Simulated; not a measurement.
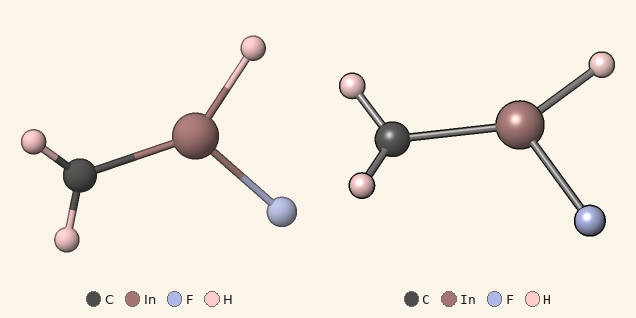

Both panels show the same species.

The species has charge −1 and is a spin singlet. The computed structure is the end point of a PBE0-D4/def2-TZVPD optimisation. No frequency run is at hand to confirm it as a minimum.

### Give the formula.

CH3FIn(-), 6 atoms: 1 carbon, 3 hydrogen, 1 fluorine and 1 indium.

### Count the bonded pairs by element.

2 C–H, 1 C–In, 1 F–In, 1 In–H.

### Write the SMILES.

[CH2-][InH][F]

Run time: the PBE0-D4/def2-TZVPD relaxation behind this (6 atoms in its input) took 41 s (wall time) on 2 threads of Arm Neoverse V2. The host was shared, and the program was a development build.
